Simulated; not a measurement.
**Geometry relaxation, with input and output: AlH₂Cl**

The run: geometry relaxation of AlH₂Cl, SMILES [AlH2][Cl]. Method and program: RKS BHLYP-D4/def2-SVP.

It belongs to a series of runs on one base structure; here: start relaxed.

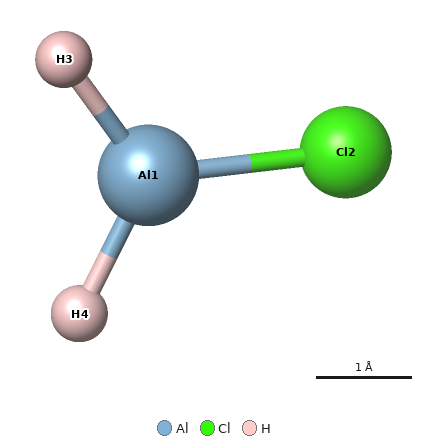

**Figure 1.** The input geometry (ball-and-stick view, seen at an oblique angle; atoms are numbered from 1 in the order of the input). Sticks mark near contacts. Bond lengths as drawn: Al–Cl 2.16 Å and Al–H 1.64 to 1.65 Å.

**Input**
```yaml
crystal:
  periodic: [false, false, false]
  atoms:
    - { symbol: Al, position_ang: [-0.0689, -0.0312, -0.0982] }
    - { symbol: Cl, position_ang: [1.3496, -0.1346, 1.5335] }
    - { symbol: H, position_ang: [-1.4048, -0.9724, -0.1624] }
    - { symbol: H, position_ang: [0.1797, 1.0779, -1.2932] }
basis:
  gaussian: { orbitals: def2-SVP }
hamiltonian:
  xc: bhlyp
  dispersion: d4
relax:
  f_tol: 0.02
  max_steps: 40
scf:
  lower_state_search: "off"
```

Run on 1 thread of Arm Neoverse N1, 24 GiB of memory available, shared host.

Run as:
```bash
dft run input.yaml --threads 1 --pin off --max-ram 2048MiB --backend cpu --events-out ev --progress --plain --runs-dir out
```

**The program's output**
```
Error: YAML parse error: error: line 11 column 7: hamiltonian.xc: unknown variant `bhlyp`, expected one of `lda`, `lda-pw`, `pw92`, `pbe`, `pbesol`, `rpbe`, `revpbe`, `blyp`, `pbe0`, `revpbe0`, `b3lyp`, `b3lyp5`, `hse06`, `wpbeh`, `hiss`, `lc_wpbe`, `cam_b3lyp`, `hf`, `r2scan`, `r2scanh`, `r2scan0`, `r2scan50`
  --> <input>:11:7
   |
 9 |   gaussian: { orbitals: def2-SVP }
10 | hamiltonian:
11 |   xc: bhlyp
   |       ^ hamiltonian.xc: unknown variant `bhlyp`, expected one of `lda`, `lda-pw`, `pw92`, `pbe`, `pbesol`, `rpbe`, `revpbe`, `blyp`, `pbe0`, `revpbe0`, `b3lyp`, `b3lyp5`, `hse06`, `wpbeh`, `hiss`, `lc_wpbe`, `cam_b3lyp`, `hf`, `r2scan`, `r2scanh`, `r2scan0`, `r2scan50`
12 |   dispersion: d4
13 | relax:
   |
```

**What the run reported**

```json
{"quantity": "outcome", "value": "refused by the program"}
```

**Diagnosis**

The program refused the input: “YAML parse error: error: line 11 column 7: hamiltonian.xc: unknown variant `bhlyp`, expected one of `lda`, `lda-pw`, `pw92`, `pbe`, `pbesol`, `rpbe`, `revpbe`, `blyp`, `pbe0`, `revpbe0`, `b3lyp`, `b3lyp5`, `hse06`, `wpbeh`, `hiss`, `lc_wpbe`, `cam_b3lyp`, `hf`, `r2scan`, `r2scanh`, `r2scan0`, `r2scan50` --> …”

Timing: the BHLYP-D4/def2-SVP relaxation behind this (4 atoms in its input) lasted 0.02 s of wall time on one thread of Arm Neoverse N1. The machine was shared with other jobs. The program was a development build.
